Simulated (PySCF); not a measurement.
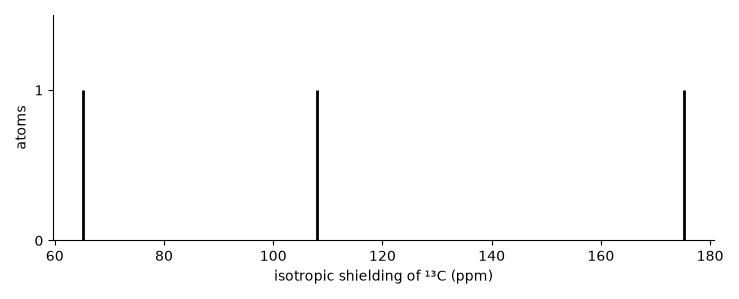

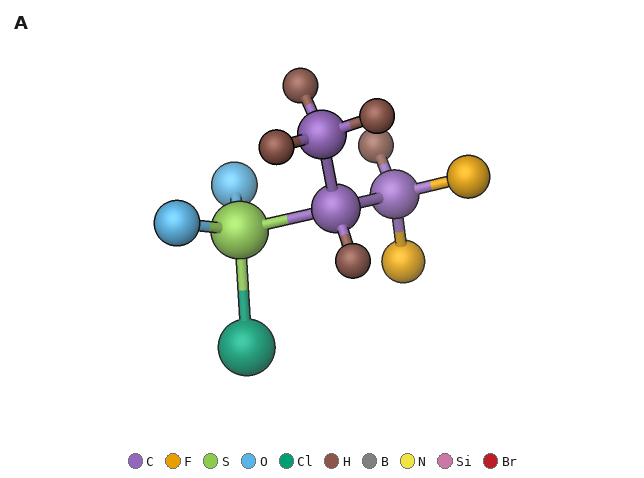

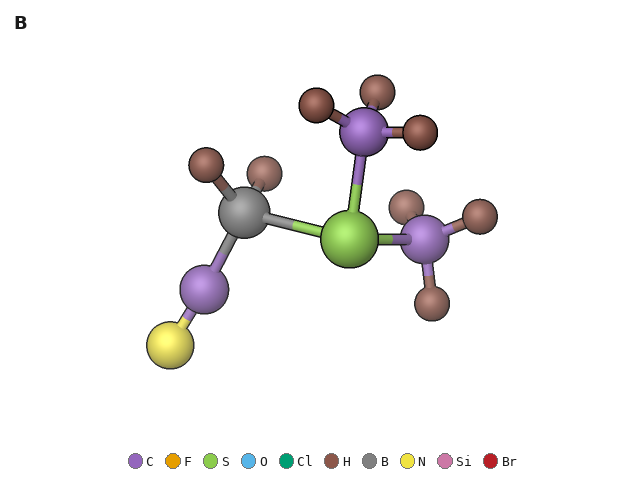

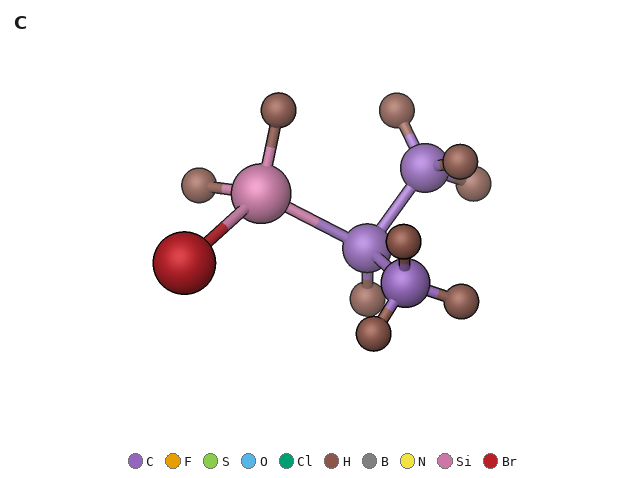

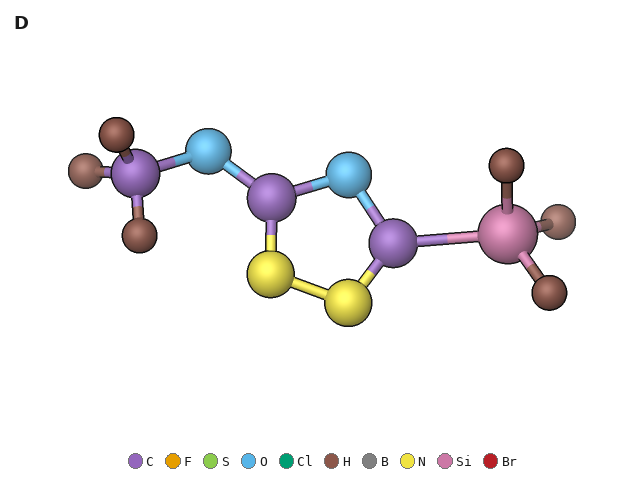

The sticks are computed shieldings of one of the molecules, for one fixed geometry (GFN2-xTB) without averaging over rotations. Low shielding means a high chemical shift. Method: GIAO PBE0/pcSseg-1 NMR shielding, non-relativistic, gas phase (PySCF 2.14.0).

Which molecule gives this pattern?

Answer. A, `C[C@H](C(F)F)S(=O)(=O)Cl`. Its 3 C atoms give lines at 65.2, 108.0, 175.1 ppm.

Time and hardware: 4 timed runs behind this (PBE0/pcSseg-1 NMR shielding; inputs of 14 atoms) took 46 to 96 s of wall time each, on one thread (processor not recorded).
